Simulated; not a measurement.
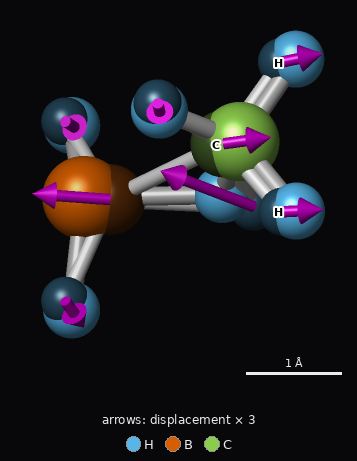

A saddle-point search of CH6B (multiplicity 2) (coarse preliminary run). The starting structure is drawn faded, the final one solid; purple arrows show the displacements, 3 times their true length. The two geometries are superimposed by the best rigid fit.

A ball-and-stick model, seen from a free direction.

The reaction that was planned forms H1–C3 and breaks H1–B2 (atoms numbered from 1 in input order).

Level of theory: UKS PBE0-D4/def2-SVP.

Input file:
```yaml
crystal:
  periodic: [false, false, false]
  atoms:
    - {symbol: H, position_ang: [0.260484, 0.226356, -1.068240]}
    - {symbol: B, position_ang: [0.952778, 0.108221, 0.274738]}
    - {symbol: C, position_ang: [-0.697983, -0.095399, -0.108955]}
    - {symbol: H, position_ang: [1.246008, 1.189436, 0.716139]}
    - {symbol: H, position_ang: [1.587668, -0.911884, 0.356403]}
    - {symbol: H, position_ang: [-1.052222, -0.325440, 0.934458]}
    - {symbol: H, position_ang: [-1.292468, 0.781353, -0.406595]}
    - {symbol: H, position_ang: [-1.004264, -0.972643, -0.697849]}
basis:
  gaussian: {orbitals: def2-SVP}
magnetization: {spin_polarized: true, initial_magnetization: 1}
hamiltonian: {xc: pbe0, dispersion: d4}
saddle:
  f_tol: 0.04
  max_steps: 70
  order_check: false
  mode_guess:
    - [-1.1445, -0.1529, -0.1978]
    - [0.4568, -0.0779, 0.8861]
    - [0.6877, 0.2309, -0.6883]
    - [0.0000, 0.0000, 0.0000]
    - [0.0000, 0.0000, 0.0000]
    - [0.0000, 0.0000, 0.0000]
    - [0.0000, 0.0000, 0.0000]
    - [0.0000, 0.0000, 0.0000]
```

Question: Which element moves most?

Answer: Hydrogen: up to 0.41 Å, against 0.28 Å for boron.

Question: What happened in the run?

Answer: The largest move after the best rigid fit is that of H1, 0.41 Å. By element the largest moves are H 0.41 Å, B 0.28 Å, C 0.17 Å. Among the contacts that change: B2–C3 1.707 → 2.043 Å, H1–C3 1.394 → 1.167 Å, H1–B2 1.516 → 1.457 Å, C3–H6 1.126 → 1.095 Å. Among the angles between lasting bonds that change: H1–C3–H6 154.4° → 120.1°, H1–C3–H7 90.1° → 102.0°, H4–B2–H5 127.4° → 135.5°. The search converged after 19 steps with a largest force component of 0.013 eV/Å and a curvature of −2.45 eV/Å² along the mode that it followed.

The run behind this (8 atoms in its input) took 54 s of wall time on 2 threads (processor not recorded). The program was a development build.
